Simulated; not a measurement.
# Hg: one candidate structure, part 2 of 2

Where does Hg go from the start given, trigonal selenium type (P3_121, No. 152)?

DFT PBE, scalar-relativistic, plane waves, PAW.

## (4) Relaxing cell and atoms

input.yaml reads:

```yaml
crystal:
  lattice:
    - [3.0645202078, 0.0, 0.0]
    - [0.0, 3.0645202078, 0.0]
    - [0.0, 0.0, 3.0645202078]
  atoms:
    - { symbol: Hg, position: [0.5, 0.5, 0.5] }
basis:
  ecutwfc: 420
kpoints:
  mp_grid: { grid: [14, 14, 14] }
hamiltonian:
  xc: pbe
scf:
  occupations: { method: gaussian, width: 0.1 }
output:
  forces: true
  stress: true
  eigenvalues: true
relax:
  adjacent_minimum: "off"
  f_tol: 0.01
  max_steps: 80
  cell: { stress_tol: 0.05 }
```

The program printed:

```text
Warning: RAYON_NUM_THREADS=1 ignored (pool sized by the plan → 1); use --threads N
Engine: dft, aarch64-unknown-linux-gnu
Pseudopotentials: kind: paw
Pseudopotential: Hg, paw, valence charge 20, recommended cutoff 420 eV (normal), Hg.paw
Functional definition: PBE
  parameter kappa = 0.804
  parameter beta = 0.06672455060314922
  exchange = pbe_x(kappa = kappa, mu = beta*pi^2/3)
  correlation = pbe_c(beta = beta)
Crystal: 1 atoms, lattice volume = 28.780 Å³
Basis set: ecut = 420 eV, 587 PW (Γ), exchange–correlation on 48×48×48 points (8 copies of the dense FFT grid, shifted against one another)
Bands: 14, of which v1, the nominal top of the filled ones, is band 10 counted from 1 (9 counted from 0)
Symmetry: 48 space group operations
Space group: Pm-3m (ITA 221), of the structure as read, at distance tolerance 3.1e-5 Å
k-points: 120 of 2744
Non-local potential: Hg, projectors of the file, l = 0: 3, l = 1: 2, l = 2: 2, l = 3: 1
PAW form: soft (Blöchl's): semilocal exchange-correlation on the pseudo side does not see the compensation charge
PAW one-centre angular grid: Hg, 590 points (default); XC on 64 Gauss nodes
Initial density: superposition of atomic densities (neutral atoms: chi_scale 0, normalization atom), corrected by the library's trained network
Initial wavefunctions: pseudopotential atomic-orbital guess
Functional: x = pbe(κ = 0.804, μ = 0.2195149727645171), c = pbe(β = 0.06672455060314922)
SCF iter   1: F=—  HF=-13813.439089 eV  |F-HF|=—  |Δ(HF+E_count)|=         —  Δρ=4.94e-4  dr2=4.18e-5  ethr=1.77e-3  ⟨swp⟩=5.5  Hψ=8592  notcnv=0
preconditioner: auto → none  [metal: Δε(μ)=0.045 eV  Ē_g=14.153 eV  σ=0.100 eV  W_gap=0.25  n_scr=6 (ndim 8)  ℏωp=24.0 eV  f_vac=0.058  D(μ)=0.37/eV (n_scr^D=0)  sad-step TF]
SCF iter   2: F=—  HF=-13813.439594 eV  |F-HF|=—  |Δ(HF+E_count)|=   5.05e-4  Δρ=2.81e-4  dr2=1.50e-5  ethr=2.09e-7  ⟨swp⟩=2.7  Hψ=3959  notcnv=0
SCF iter   3: F=—  HF=-13813.439630 eV  |F-HF|=—  |Δ(HF+E_count)|=   3.65e-5  Δρ=9.29e-5  dr2=2.55e-6  ethr=7.50e-8  ⟨swp⟩=2.0  Hψ=2285  notcnv=0
SCF iter   4: F=—  HF=-13813.439631 eV  |F-HF|=—  |Δ(HF+E_count)|=   5.97e-7  Δρ=3.29e-5  dr2=2.15e-7  ethr=1.27e-8  ⟨swp⟩=2.0  Hψ=2398  notcnv=0
iter 5 did not close the SCF: its close was put off for the readings that it lacked (scf_convergence_deferred on its scf_iter line)
SCF iter   5: F=-13813.439631 eV  HF=-13813.439631 eV  |F-HF|=1.41e-9  |Δ(HF+E_count)|=   1.74e-7  Δρ=7.70e-6  dr2=2.20e-8  ethr=1.07e-9  ⟨swp⟩=2.3  Hψ=2467  notcnv=0
SCF iter   6: F=-13813.439631 eV  HF=-13813.439631 eV  |F-HF|=7.13e-10  |Δ(HF+E_count)|=   1.02e-8  Δρ=1.99e-6  dr2=1.38e-9  ethr=1.10e-10  ⟨swp⟩=2.2  Hψ=5345  notcnv=0
SCF 1 converged in 6 iterations: F = -13813.439631 eV  dr2 = 1.38e-9
relax step   1: F+E_penalty+E_count = -13813.43963079 eV  Δ(F+E_penalty+E_count) = +0.000e0 eV  max|allowed force component| = 0.000e0 eV/Å  Δτ_max = 0.0000 Å  P = +0.688 GPa  Ω = 28.780 Å³  (6 SCF iters, dr2 threshold 1.00e-7 eV, accepted)
Crystal: 1 atoms, lattice volume = 29.292 Å³
Initial density: handed on by an earlier stage of this run
Initial wavefunctions: those handed on with the density
iter 1 solved again at ethr=8.53e-7 eV; its pass at ethr=3.10e-3 eV (dr2=1.71e-4 eV) is discarded
SCF iter   1: F=—  HF=-13813.441183 eV  |F-HF|=—  |Δ(HF+E_count)|=         —  Δρ=7.05e-4  dr2=2.02e-4  ethr=8.53e-7  ⟨swp⟩=1.9  Hψ=11386  notcnv=0
preconditioner: auto → none  [insulator: Δε(μ)=0.159 eV  Ē_g=14.041 eV  σ=0.100 eV  W_gap=0.56  n_scr=6 (ndim 8)  ℏωp=23.8 eV  f_vac=0.069  D(μ)=0.35/eV (n_scr^D=0)  ε∞_Penn≈3.9]
SCF iter   2: F=—  HF=-13813.441137 eV  |F-HF|=—  |Δ(HF+E_count)|=   4.60e-5  Δρ=2.86e-4  dr2=1.17e-5  ethr=8.53e-7  ⟨swp⟩=2.0  Hψ=2388  notcnv=0
SCF iter   3: F=—  HF=-13813.441133 eV  |F-HF|=—  |Δ(HF+E_count)|=   4.63e-6  Δρ=1.06e-4  dr2=2.26e-6  ethr=5.84e-8  ⟨swp⟩=2.0  Hψ=2679  notcnv=0
SCF iter   4: F=—  HF=-13813.441133 eV  |F-HF|=—  |Δ(HF+E_count)|=   3.84e-7  Δρ=3.75e-5  dr2=2.88e-7  ethr=1.13e-8  ⟨swp⟩=1.1  Hψ=1748  notcnv=0
SCF iter   5: F=-13813.441133 eV  HF=-13813.441133 eV  |F-HF|=1.95e-9  |Δ(HF+E_count)|=   6.19e-8  Δρ=6.84e-6  dr2=7.80e-9  ethr=5.00e-10  ⟨swp⟩=4.0  Hψ=5053  notcnv=0
SCF 2 converged in 5 iterations: F = -13813.441133 eV  dr2 = 7.80e-9
relax step   2: F+E_penalty+E_count = -13813.44113299 eV  Δ(F+E_penalty+E_count) = -1.502e-3 eV  max|allowed force component| = 0.000e0 eV/Å  Δτ_max = 0.0000 Å  P = +0.347 GPa  Ω = 29.292 Å³  energy of the carried Pulay correction = -1.322e-4 eV  (5 SCF iters, dr2 threshold 1.00e-7 eV, accepted)
Crystal: 1 atoms, lattice volume = 29.833 Å³
iter 1 solved again at ethr=8.28e-7 eV; its pass at ethr=3.10e-3 eV (dr2=1.66e-4 eV) is discarded
SCF iter   1: F=—  HF=-13813.441716 eV  |F-HF|=—  |Δ(HF+E_count)|=         —  Δρ=7.27e-4  dr2=2.21e-4  ethr=8.28e-7  ⟨swp⟩=1.7  Hψ=11200  notcnv=0
preconditioner: auto → none  [metal: Δε(μ)=0.058 eV  Ē_g=13.930 eV  σ=0.100 eV  W_gap=0.31  n_scr=6 (ndim 8)  ℏωp=23.6 eV  f_vac=0.074  D(μ)=0.32/eV (n_scr^D=0)]
SCF iter   2: F=—  HF=-13813.441665 eV  |F-HF|=—  |Δ(HF+E_count)|=   5.12e-5  Δρ=2.99e-4  dr2=1.30e-5  ethr=8.28e-7  ⟨swp⟩=2.0  Hψ=2393  notcnv=0
SCF iter   3: F=—  HF=-13813.441659 eV  |F-HF|=—  |Δ(HF+E_count)|=   6.37e-6  Δρ=1.12e-4  dr2=2.62e-6  ethr=6.52e-8  ⟨swp⟩=2.0  Hψ=2671  notcnv=0
SCF iter   4: F=—  HF=-13813.441659 eV  |F-HF|=—  |Δ(HF+E_count)|=   4.71e-7  Δρ=4.51e-5  dr2=4.48e-7  ethr=1.31e-8  ⟨swp⟩=1.0  Hψ=1680  notcnv=0
SCF iter   5: F=-13813.441659 eV  HF=-13813.441659 eV  |F-HF|=3.11e-9  |Δ(HF+E_count)|=   8.11e-8  Δρ=9.48e-6  dr2=1.68e-8  ethr=5.00e-10  ⟨swp⟩=4.7  Hψ=6801  notcnv=0
SCF 3 converged in 5 iterations: F = -13813.441659 eV  dr2 = 1.68e-8
relax step   3: F+E_penalty+E_count = -13813.44165920 eV  Δ(F+E_penalty+E_count) = -5.262e-4 eV  max|allowed force component| = 0.000e0 eV/Å  Δτ_max = 0.0000 Å  P = +0.053 GPa  Ω = 29.833 Å³  energy of the carried Pulay correction = -2.693e-4 eV  (5 SCF iters, dr2 threshold 1.00e-7 eV, accepted)
Crystal: 1 atoms, lattice volume = 29.933 Å³
iter 1 solved again at ethr=1.48e-8 eV; its pass at ethr=3.10e-3 eV (dr2=2.96e-6 eV) is discarded
SCF iter   1: F=—  HF=-13813.441654 eV  |F-HF|=—  |Δ(HF+E_count)|=         —  Δρ=1.34e-4  dr2=7.49e-6  ethr=1.48e-8  ⟨swp⟩=2.1  Hψ=10867  notcnv=0
eigensolver tolerance schedule calibrated: the retry pair's looser diagonalisation under-reported the residual by θ = 0.60 (0.11/decade); ethr = c·dr2/N_el runs at the constant in force after the calibration composes with the one it found (an armed cap, an earlier calibration), c = 7.7e-2
preconditioner: auto → none  [metal: Δε(μ)=0.056 eV  Ē_g=13.899 eV  σ=0.100 eV  W_gap=0.30  n_scr=6 (ndim 8)  ℏωp=23.5 eV  f_vac=0.076  D(μ)=0.31/eV (n_scr^D=0)]
SCF iter   2: F=—  HF=-13813.441652 eV  |F-HF|=—  |Δ(HF+E_count)|=   2.26e-6  Δρ=5.77e-5  dr2=4.82e-7  ethr=1.48e-8  ⟨swp⟩=2.2  Hψ=2507  notcnv=0
SCF iter   3: F=—  HF=-13813.441652 eV  |F-HF|=—  |Δ(HF+E_count)|=   7.89e-8  Δρ=2.18e-5  dr2=9.97e-8  ethr=1.87e-9  ⟨swp⟩=2.0  Hψ=2725  notcnv=0
SCF iter   4: F=—  HF=-13813.441652 eV  |F-HF|=—  |Δ(HF+E_count)|=   1.97e-8  Δρ=9.39e-6  dr2=1.97e-8  ethr=3.86e-10  ⟨swp⟩=1.1  Hψ=1750  notcnv=0
SCF iter   5: F=-13813.441652 eV  HF=-13813.441652 eV  |F-HF|=1.40e-10  |Δ(HF+E_count)|=   3.57e-9  Δρ=2.08e-6  dr2=8.59e-10  ethr=2.72e-11  ⟨swp⟩=4.0  Hψ=4923  notcnv=0
SCF 4 converged in 5 iterations: F = -13813.441652 eV  dr2 = 8.59e-10
relax step   4: F+E_penalty+E_count = -13813.44165162 eV  Δ(F+E_penalty+E_count) = +7.583e-6 eV  max|allowed force component| = 0.000e0 eV/Å  Δτ_max = 0.0000 Å  P = +0.003 GPa  Ω = 29.933 Å³  energy of the carried Pulay correction = -2.943e-4 eV  (5 SCF iters, dr2 threshold 7.03e-9 eV, accepted)
Initial wavefunctions: pseudopotential atomic-orbital guess (no wavefunctions were taken with the density)
iter 1 solved again at ethr=8.06e-9 eV; its pass at ethr=3.10e-3 eV (dr2=1.61e-6 eV) is discarded
SCF iter   1: F=—  HF=-13813.441056 eV  |F-HF|=—  |Δ(HF+E_count)|=         —  Δρ=3.90e-4  dr2=1.38e-6  ethr=8.06e-9  ⟨swp⟩=3.6  Hψ=13540  notcnv=0
preconditioner: auto → none  [metal: Δε(μ)=0.056 eV  Ē_g=13.898 eV  σ=0.100 eV  W_gap=0.31  n_scr=6 (ndim 8)  ℏωp=23.5 eV  f_vac=0.076  D(μ)=0.31/eV (n_scr^D=0)]
SCF iter   2: F=—  HF=-13813.441714 eV  |F-HF|=—  |Δ(HF+E_count)|=   6.58e-4  Δρ=1.95e-4  dr2=3.14e-7  ethr=6.92e-9  ⟨swp⟩=2.0  Hψ=2253  notcnv=0
SCF iter   3: F=—  HF=-13813.441921 eV  |F-HF|=—  |Δ(HF+E_count)|=   2.07e-4  Δρ=2.22e-5  dr2=2.67e-8  ethr=1.57e-9  ⟨swp⟩=2.1  Hψ=2471  notcnv=0
SCF iter   4: F=—  HF=-13813.441923 eV  |F-HF|=—  |Δ(HF+E_count)|=   2.03e-6  Δρ=6.74e-6  dr2=4.41e-9  ethr=1.34e-10  ⟨swp⟩=2.4  Hψ=2733  notcnv=0
SCF iter   5: F=—  HF=-13813.441923 eV  |F-HF|=—  |Δ(HF+E_count)|=   1.56e-7  Δρ=2.36e-6  dr2=5.91e-10  ethr=2.21e-11  ⟨swp⟩=2.5  Hψ=2485  notcnv=0
SCF iter   6: F=—  HF=-13813.441923 eV  |F-HF|=—  |Δ(HF+E_count)|=   2.08e-8  Δρ=4.30e-7  dr2=2.28e-11  ethr=2.95e-12  ⟨swp⟩=2.0  Hψ=2367  notcnv=0
SCF iter   7: F=-13813.441923 eV  HF=-13813.441923 eV  |F-HF|=1.64e-11  |Δ(HF+E_count)|=  6.38e-10  Δρ=4.06e-8  dr2=2.94e-13  ethr=1.00e-12  ⟨swp⟩=5.0  Hψ=6405  notcnv=0
SCF 5 converged in 7 iterations: F = -13813.441923 eV  dr2 = 2.94e-13
relax step   5: F+E_penalty+E_count = -13813.44192314 eV  Δ(F+E_penalty+E_count) = -2.715e-4 eV  max|allowed force component| = 0.000e0 eV/Å  Δτ_max = 0.0000 Å  P = -0.005 GPa  Ω = 29.933 Å³  stress off target by 4.52e-3 GPa  SCF on the basis re-selected at this cell (its energy is not comparable with the rows above)  (7 SCF iters)
basis re-selected at this cell: Δ(F+E_penalty+E_count) = -2.715e-4 eV, ΔP = -0.008 GPa vs the last step (what re-selecting the basis moved, of the pressure what is left beyond the Pulay correction that the steps carried, after the strain that the cell walked since its last selection, with what the two solves' SCF thresholds leave and, on support functions, any second-order correction that the steps lacked; it is no measure of the basis error at this ecutwfc). This SCF's stress stands 4.52e-3 GPa from its target on what of the cell is left free (relax.cell.stress_tol is 5.00e-2 GPa) and its largest allowed force component is 0.00e0 eV/Å (relax.f_tol is 1.00e-2 eV/Å): within both
SCF converged after 7 iterations
Free energy (F): -13813.441923 eV
Harris-Foulkes:  -13813.441923 eV  (|F-HF|=1.64e-11)
Internal energy: -13813.440370 eV  (E = F + TS)
E sigma→0 (E₀):  -13813.441147 eV
Entropy (-TS):   -0.001553 eV (-1.553 meV/atom)
Fermi energy:    10.780026 eV
--- Per-component energies (eV) ---
  E_band       = -463.886155
  E_kinetic    = 604.271663
  E_local      = -2950.673838  (includes V_loc(G=0)·N_el)
  E_nonlocal   = 72.366531
  E_hartree    = 1257.786887
  E_xc         = -220.366651
  E_vxc        = -262.116296  (∫ρ·V_xc dr)
  E_paw        = -9945.130633  (= ΣΔE_a)
  E_vpaw       = -443.308953  (= ΣTr[D̂ρ^β])
  E_aug_tail   = 0.000927  (compensation charges beyond the density's cutoff)
  E_ewald      = -2631.695256
  E_smearing   = -0.001553  (= −TS)
  E_closure    = -0.000000  (closes the sum)
  Σ components = -13813.441923   (vs F -13813.441923, Δ=0.00e0)
--- Forces (eV/Å), atoms counted from 1 ---
  atom   1  Hg    -0.00000000     0.00000000     0.00000000
  max |Σ_I F_I| component: 3.16e-30 eV/Å
--- Stress (GPa, compression-positive) ---
       -0.004518      -0.000000       0.000000
       -0.000000      -0.004518      -0.000000
        0.000000      -0.000000      -0.004518
  P = ⅓ Tr σ = -0.0045 GPa (-0.045 kbar)
--- Band table (eV; the first three rows and the last of 120) ---
  k-point 0: bands = ["-103.8338", "-52.2634", "-52.2634", "-52.2634", "3.1382", "3.2202", "3.2202", "4.9243", "4.9243", "4.9243", "20.1777", "20.1777", "20.1777", "23.4012"]
  k-point 1: bands = ["-103.8338", "-52.2649", "-52.2633", "-52.2633", "3.1968", "3.2271", "3.2985", "4.8964", "4.8964", "4.9267", "19.1999", "20.2980", "20.2980", "23.8231"]
  k-point 2: bands = ["-103.8337", "-52.2691", "-52.2630", "-52.2630", "3.2465", "3.2605", "3.6401", "4.8192", "4.8192", "4.9332", "17.4190", "20.6479", "20.6479", "24.1438"]
  k-point 119: bands = ["-103.8317", "-52.2892", "-52.2892", "-52.2892", "3.6626", "3.6626", "3.6626", "5.4589", "5.4589", "14.4471", "15.2833", "15.2833", "15.2833", "19.3475"]
--- Relaxed structure (4 steps of the walk, 4 accepted, 1 SCFs on fresh bases) ---
  F+E_penalty+E_count = -13813.44192314 eV   max|allowed force component| = 0.000e0 eV/Å   (the final SCF, on the basis selected at the relaxed cell)
  cell:  # Å, volume = 29.9332 Å³
    - [3.104924684967224, 8.538289420116745e-33, 6.419766481290786e-35]
    - [8.024708101613482e-33, 3.104924684967224, 0.0]
    - [0.0, 0.0, 3.104924684967224]
  atoms:
    - { symbol: Hg, position: [0.5, 0.5, 0.5] }
```

It took 16 s on 1 thread of an Arm CPU, shared host; peak memory 0.32 GiB.

Relaxation path:

```
step  E - E(step 1) (eV/cell)  largest force component (eV/Å)  pressure (GPa)  volume (Å³)
   1                   0.0000                          0.0000            0.69        28.78
   2                  -0.0015                          0.0000            0.35        29.29
   3                  -0.0020                          0.0000            0.05        29.83
   4                  -0.0020                          0.0000            0.00        29.93
   5                  -0.0023                          0.0000            0.00        29.93
```

Step 1 is the start. Step 5 repeats the geometry before it on a plane-wave basis chosen anew for that cell, so its energy need not be comparable with the rows above.

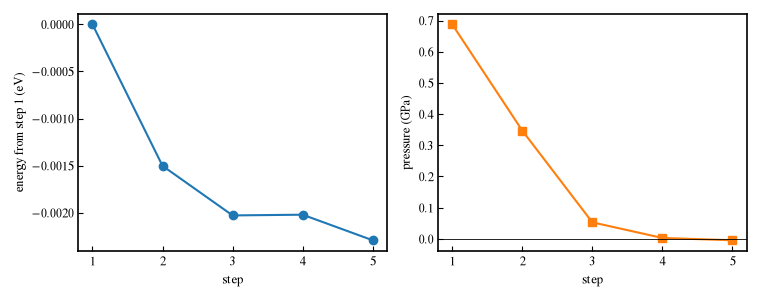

Energy and pressure along the relaxation.

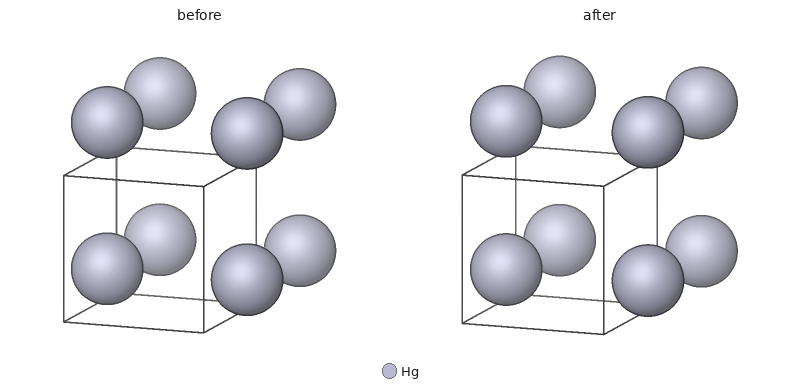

Before and after, at one scale.

|  | before | after | change |
| --- | --- | --- | --- |
| a (Å) | 3.065 | 3.105 | +1.3 % |
| b (Å) | 3.065 | 3.105 | +1.3 % |
| c (Å) | 3.065 | 3.105 | +1.3 % |
| volume (Å³/atom) | 28.78 | 29.93 | +4.0 % |
| shortest distance (Å) | 3.065 | 3.105 | +1.3 % |
| space group (0.01 Å) | Pm-3m | Pm-3m | same |

The run keeps the 48 symmetry operations of the start, so it could not have lowered the symmetry.

## (5) Results

The summary covers parts 1 to 2. Changes of volume or cell count from the first structure of part 1.

```
       quantity                                                                      value
           cell  a = 3.105 Å, b = 3.105 Å, c = 3.105 Å, α = 90.00°, β = 90.00°, γ = 90.00°
    space group                                                            Pm-3m (No. 221)
         volume                                                              29.93 Å³/atom
gap on the mesh                                                               none (metal)
```

The structure ended in another space group than at the start: P3_121 to Pm-3m. The runs treat Hg without spin-orbit coupling.
